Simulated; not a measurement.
# Se on Al(100), ontop start, 2x2 cell: work function, bands and core levels, part 5 of 5

Wanted: core-level shifts and unfolded surface bands for Se on Al(100), ontop start, 2x2 cell.

DFT, PBE, plane-wave PAW, default files, scalar-relativistic.

So far, work function, upper face (eV): step 2 (the clean face) 4.27; step 3 (relaxing the atoms) 4.86; step 4 (layer-resolved bands, DOS and potential) 4.84.

## Step 7: Another try

In this try the input is made faulty on purpose, to show what that does.

This step: DFT, PBE, plane-wave PAW, default files, scalar-relativistic; changed: crystal.lattice = [[10.79680417, 0.0, 0.0], [0.0, 10.79680417, 0.0], [0.0, 0.0, 48.05573472]], scf.max_iter = 75.

The cell differs from the one that the last finished run ended in (a 5.713 → 10.797 Å, b 5.713 → 10.797 Å, c 25.430 → 48.056 Å).

The input, input.yaml:

```yaml
crystal:
  lattice:
    - [10.79680417, 0.0, 0.0]
    - [0.0, 10.79680417, 0.0]
    - [0.0, 0.0, 48.05573472]
  atoms:
    - { symbol: Se, position: [0.2478417124, 0.0, 0.6872638886] }
    - { symbol: Al, position: [-0.0135577647, 0.0, 0.6134278352] }
    - { symbol: Al, position: [0.51068196, 0.0, 0.613486198] }
    - { symbol: Al, position: [-0.003504545, 0.5, 0.6134024736] }
    - { symbol: Al, position: [0.5060146044, 0.5, 0.6133461046] }
    - { symbol: Al, position: [0.2500518668, 0.2463892097, 0.5338502922] }
    - { symbol: Al, position: [0.7502919894, 0.252762261, 0.5323125422] }
    - { symbol: Al, position: [0.2500518668, 0.7536107903, 0.5338502922] }
    - { symbol: Al, position: [0.7502919894, 0.747237739, 0.5323125422] }
    - { symbol: Al, position: [0.0, 0.0, 0.453794731] }
    - { symbol: Al, position: [0.5, 0.0, 0.453794731] }
    - { symbol: Al, position: [0.0, 0.5, 0.453794731] }
    - { symbol: Al, position: [0.5, 0.5, 0.453794731] }
    - { symbol: Al, position: [0.25, 0.25, 0.374360991] }
    - { symbol: Al, position: [0.75, 0.25, 0.374360991] }
    - { symbol: Al, position: [0.25, 0.75, 0.374360991] }
    - { symbol: Al, position: [0.75, 0.75, 0.374360991] }
    - { symbol: Al, position: [0.0, 0.0, 0.294927251] }
    - { symbol: Al, position: [0.5, 0.0, 0.294927251] }
    - { symbol: Al, position: [0.0, 0.5, 0.294927251] }
    - { symbol: Al, position: [0.5, 0.5, 0.294927251] }
kpoints:
  mp_grid: { grid: [8, 8, 1] }
scf:
  occupations: { method: fermi_dirac, width: 0.05 }
  n_extra_bands: 23
  max_iter: 75
hamiltonian:
  xc: pbe
  pseudopotentials: { kind: paw }
output:
  forces: true
  write_potential: true
  volumetric_format: []
  dos:
    projected:
      site_lists:
        adsorbate: [0]
        layer_1: [1, 2, 3, 4]
        layer_2: [5, 6, 7, 8]
        layer_3: [9, 10, 11, 12]
        other_layers: [13, 14, 15, 16, 17, 18, 19, 20]
    de: 0.05
    e_range: [-30, 12]
    method: { smearing: { sigma: 0.15, scheme: gaussian } }
efield:
  axis: 3
  dipole_correction: true
```

Run with:

```bash
$ dft run input.yaml --threads 4 --pin off --max-ram 12288MiB --backend cpu --events-out ev --progress --plain --runs-dir out
```

Numbers of over 12 decimals in the logs are rounded to 6 here.

The program printed:

```text
scf.n_extra_bands = 23 over 38 filled bands (N_el = 76.0): the run solves 61 bands
Engine: dft, aarch64-unknown-linux-gnu
Pseudopotentials: kind: paw
Pseudopotential: Se, paw, valence charge 16, recommended cutoff 420 eV (normal), Se.paw
Pseudopotential: Al, paw, valence charge 3, recommended cutoff 420 eV (normal), Al.paw
Functional definition: PBE
  parameter kappa = 0.804
  parameter beta = 0.066725
  exchange = pbe_x(kappa = kappa, mu = beta*pi^2/3)
  correlation = pbe_c(beta = beta)
Crystal: 21 atoms, lattice volume = 5601.904 Å³
Basis set: ecut = 420 eV, 109417 PW (Γ), exchange–correlation on 150×150×648 points (8 copies of the dense FFT grid, shifted against one another)
Bands: 61, of which v1, the nominal top of the filled ones, is band 38 counted from 1 (37 counted from 0)
Symmetry: 2 space group operations
Space group: Pm (ITA 6), of the structure as read, at distance tolerance 1.8e-4 Å
k-points: 25 of 64 (time reversal used)
Non-local potential: Se, projectors of the file, l = 0: 2, l = 1: 2, l = 2: 3, l = 3: 1
Non-local potential: Al, projectors of the file, l = 0: 2, l = 1: 2, l = 2: 1
PAW form: soft (Blöchl's): semilocal exchange-correlation on the pseudo side does not see the compensation charge
PAW one-centre angular grid: Se, 590 points (default); XC on 64 Gauss nodes
PAW one-centre angular grid: Al, 110 points (default); XC on 64 Gauss nodes
Initial density: superposition of atomic densities (neutral atoms: chi_scale 0, normalization atom), corrected by the library's trained network
Initial wavefunctions: pseudopotential atomic-orbital guess
Functional: x = pbe(κ = 0.804, μ = 0.219515), c = pbe(β = 0.066725)
SCF iter   1: F=—  HF=-16159.495692 eV  |F-HF|=—  |Δ(HF+E_count)|=         —  Δρ=5.69e-3  dr2=2.10e1  ethr=1.77e-3  p=-0.948 e·Å  D=-3.06e-2 V/Å  ΔV_dip=1.47 eV  dr2_dipole=6.15e-5  V_vac-E_F(+/−)=4.82/3.34 eV  ⟨swp⟩=4.3  Hψ=5486  notcnv=0
efield: sawtooth ramp at fractional position 0.9411 (placed from the atoms, in the widest stretch of the axis that holds none; the zero of the levels goes with the place), width 0.1000; the density the first Hamiltonian is built on has a dipole p = -0.948 e·Å; the dipole correction subtracts the counter field D = -3.06e-2 V/Å, which shifts the + side's vacuum level by +1.47 eV against the − side's; the planar-averaged density in the ramp window peaks in size at 4.1e-7 e/Å³
preconditioner: auto → LDOS  [metal: Δε(μ)=0.002 eV  Ē_g=3.311 eV  σ=0.050 eV  W_gap=0.01  n_scr=240 (ndim 8)  ℏωp=4.0 eV  f_vac=0.558  D(μ)=67.76/eV (n_scr^D=322)  β→1.0]
SCF iter   2: F=—  HF=-16180.834137 eV  |F-HF|=—  |Δ(HF+E_count)|=    2.13e1  Δρ=1.64e-2  dr2=1.52e2  ethr=1.77e-3  p=-2.434 e·Å  D=-7.86e-2 V/Å  ΔV_dip=3.78 eV  dr2_dipole=2.70e1  V_vac-E_F(+/−)=6.97/3.19 eV  ⟨swp⟩=12.0  Hψ=7816  notcnv=0  recentre
[...]
SCF iter   6: F=—  HF=-16159.862263 eV  |F-HF|=—  |Δ(HF+E_count)|=    1.66e0  Δρ=6.60e-3  dr2=1.82e1  ethr=1.77e-3  p=-0.679 e·Å  D=-2.19e-2 V/Å  ΔV_dip=1.05 eV  dr2_dipole=6.01e0  V_vac-E_F(+/−)=4.28/3.22 eV  ⟨swp⟩=7.0  Hψ=5927  notcnv=0
SCF iter   7: F=—  HF=-16159.984404 eV  |F-HF|=—  |Δ(HF+E_count)|=   1.22e-1  Δρ=6.24e-3  dr2=2.12e1  ethr=1.77e-3  p=-0.640 e·Å  D=-2.07e-2 V/Å  ΔV_dip=0.99 eV  dr2_dipole=7.76e0  V_vac-E_F(+/−)=4.19/3.20 eV  ⟨swp⟩=1.7  Hψ=1795  notcnv=0
SCF iter   8: F=—  HF=-16160.502643 eV  |F-HF|=—  |Δ(HF+E_count)|=   5.18e-1  Δρ=5.87e-3  dr2=2.20e1  ethr=1.77e-3  p=-0.518 e·Å  D=-1.67e-2 V/Å  ΔV_dip=0.80 eV  dr2_dipole=7.40e0  V_vac-E_F(+/−)=3.96/3.15 eV  ⟨swp⟩=1.4  Hψ=1652  notcnv=0
SCF iter   9: F=—  HF=-16159.318238 eV  |F-HF|=—  |Δ(HF+E_count)|=    1.18e0  Δρ=4.49e-3  dr2=1.68e1  ethr=1.77e-3  p=-0.697 e·Å  D=-2.25e-2 V/Å  ΔV_dip=1.08 eV  dr2_dipole=5.64e0  V_vac-E_F(+/−)=4.22/3.13 eV  ⟨swp⟩=3.7  Hψ=2981  notcnv=0
SCF iter  10: F=—  HF=-16158.648647 eV  |F-HF|=—  |Δ(HF+E_count)|=   6.70e-1  Δρ=3.84e-3  dr2=1.32e1  ethr=1.77e-3  p=-0.861 e·Å  D=-2.78e-2 V/Å  ΔV_dip=1.34 eV  dr2_dipole=4.53e0  V_vac-E_F(+/−)=4.47/3.13 eV  ⟨swp⟩=1.4  Hψ=1786  notcnv=0
SCF iter  11: F=—  HF=-16158.021338 eV  |F-HF|=—  |Δ(HF+E_count)|=   6.27e-1  Δρ=2.93e-3  dr2=1.82e0  ethr=1.77e-3  p=-1.132 e·Å  D=-3.66e-2 V/Å  ΔV_dip=1.76 eV  dr2_dipole=2.68e-1  V_vac-E_F(+/−)=4.87/3.12 eV  ⟨swp⟩=2.7  Hψ=1793  notcnv=0
SCF iter  12: F=—  HF=-16158.145249 eV  |F-HF|=—  |Δ(HF+E_count)|=   1.24e-1  Δρ=2.88e-3  dr2=6.20e0  ethr=1.77e-3  p=-1.071 e·Å  D=-3.46e-2 V/Å  ΔV_dip=1.66 eV  dr2_dipole=1.77e0  V_vac-E_F(+/−)=4.80/3.14 eV  ⟨swp⟩=1.1  Hψ=1778  notcnv=0  recentre
SCF iter  13: F=—  HF=-16158.172591 eV  |F-HF|=—  |Δ(HF+E_count)|=   2.73e-2  Δρ=3.13e-3  dr2=6.61e0  ethr=1.77e-3  p=-1.057 e·Å  D=-3.41e-2 V/Å  ΔV_dip=1.64 eV  dr2_dipole=2.03e0  V_vac-E_F(+/−)=4.79/3.15 eV  ⟨swp⟩=1.0  Hψ=1525  notcnv=0
SCF iter  14: F=—  HF=-16157.976074 eV  |F-HF|=—  |Δ(HF+E_count)|=   1.97e-1  Δρ=1.40e-3  dr2=4.40e-1  ethr=1.77e-3  p=-1.224 e·Å  D=-3.95e-2 V/Å  ΔV_dip=1.90 eV  dr2_dipole=1.15e-1  V_vac-E_F(+/−)=5.02/3.12 eV  ⟨swp⟩=1.7  Hψ=1545  notcnv=0
SCF iter  15: F=—  HF=-16157.995283 eV  |F-HF|=—  |Δ(HF+E_count)|=   1.92e-2  Δρ=1.93e-3  dr2=2.22e0  ethr=5.79e-4  p=-1.161 e·Å  D=-3.75e-2 V/Å  ΔV_dip=1.80 eV  dr2_dipole=6.32e-1  V_vac-E_F(+/−)=4.92/3.12 eV  ⟨swp⟩=3.6  Hψ=2035  notcnv=0  recentre
SCF iter  16: F=—  HF=-16158.107750 eV  |F-HF|=—  |Δ(HF+E_count)|=   1.12e-1  Δρ=6.16e-3  dr2=2.37e1  ethr=5.79e-4  p=-1.266 e·Å  D=-4.09e-2 V/Å  ΔV_dip=1.96 eV  dr2_dipole=7.03e0  V_vac-E_F(+/−)=5.05/3.08 eV  ⟨swp⟩=1.9  Hψ=1560  notcnv=0
SCF iter  17: F=—  HF=-16157.964458 eV  |F-HF|=—  |Δ(HF+E_count)|=   1.43e-1  Δρ=3.28e-4  dr2=1.69e-2  ethr=5.79e-4  p=-1.194 e·Å  D=-3.86e-2 V/Å  ΔV_dip=1.85 eV  dr2_dipole=6.92e-6  V_vac-E_F(+/−)=4.96/3.11 eV  ⟨swp⟩=1.4  Hψ=1656  notcnv=0
SCF iter  18: F=—  HF=-16157.964317 eV  |F-HF|=—  |Δ(HF+E_count)|=   1.41e-4  Δρ=4.13e-4  dr2=6.45e-2  ethr=2.23e-5  p=-1.208 e·Å  D=-3.90e-2 V/Å  ΔV_dip=1.88 eV  dr2_dipole=1.71e-2  V_vac-E_F(+/−)=4.98/3.11 eV  ⟨swp⟩=2.4  Hψ=2740  notcnv=0
SCF iter  19: F=—  HF=-16157.970913 eV  |F-HF|=—  |Δ(HF+E_count)|=   6.60e-3  Δρ=1.08e-3  dr2=6.10e-1  ethr=2.23e-5  p=-1.193 e·Å  D=-3.85e-2 V/Å  ΔV_dip=1.85 eV  dr2_dipole=1.84e-1  V_vac-E_F(+/−)=4.96/3.11 eV  ⟨swp⟩=2.1  Hψ=1983  notcnv=0  recentre
```

The job ended after 7.2 min (4 threads of Arm Neoverse V1, shared host; peak memory 7.1 GiB).

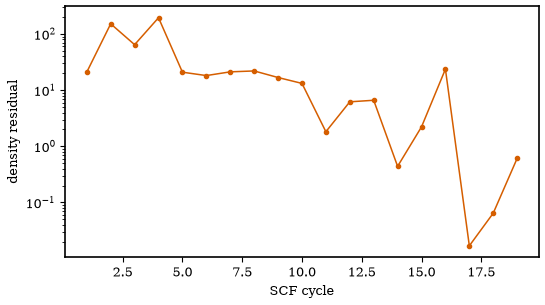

Residual by cycle in this run.

The run was cut off at its time limit.

After 19 cycles the residual stands at 0.61.

The fault put into the input: a lattice typed in bohr (crystal.lattice).

## Step 8: Summary of results

```json
{
 "work function": "4.84 eV (other face 4.31 eV)",
 "change from the clean face": "+0.57 eV",
 "Al core shifts among the listed atoms, from the last listed one": "-0.09 to +0.10 eV"
}
```

In words: The Fermi level of Se on Al(100), ontop start, 2x2 cell lies 4.84 eV (other face 4.31 eV) below the vacuum, a change of +0.57 eV from the clean face. The sign fits the charge transfer: Se is more electronegative than the metal and draws charge outwards, a dipole that raises the barrier. Only the strongest levels a point were stored, too few to count surface states. The group slid 1.4 Å sideways from its starting site. After relaxation Se1 stands 1.88 Å above the top layer, bonded to 2 Al atoms at 2.40 Å. The bare lower face differs from the lower face of the clean 1×1 slab by 0.02 eV, a measure of the error from mesh and slab. Core shifts: Al -0.09 to +0.10 eV. Among the sites run, the most bound Al 2p level is that of Al2 (layer 1), bonded to 8 Al and 1 Se; the least bound, 0.19 eV shallower, that of Al5 (layer 1), bonded to 8 Al. At 21.2 eV the valence spectrum has its highest listed peaks within 10.8 eV at 2.0 eV (Se 4p) and 3.1 eV (Se 4p). At 1486.7 eV the valence spectrum has its highest listed peaks within 13 eV at 2.0 eV (Se 4p), 3.1 eV (Se 4p), 3.7 eV (Se 4p) and 12.8 eV (Se 4s). The shell named is the one with most of the intensity, cross sections included, not always the one with most states there. In the main run, from 1486.7 eV towards hard X-rays the Se 4s share grows by 18 points, as its cross section falls more slowly with photon energy than those of the shells it gains on. The slab's own atoms span 8.1 Å, so bulk bands appear as a few quantum-well levels, and states of the two faces can mix.

[Logs are printed without paths, hosts, clocks, repeated set-up lines and the standing remarks that a program may print on its own settings, such as how far it seeks lower states.]

[Hosts, paths, dates, database ids (printed as entryN), source tags and the programs' standing remarks are cut or masked in the printed files.]

[Maps of the electrostatic potential energy from the program leave out the sawtooth potential of an applied field or a dipole correction, so their vacuum need not be flat; work functions include it.]
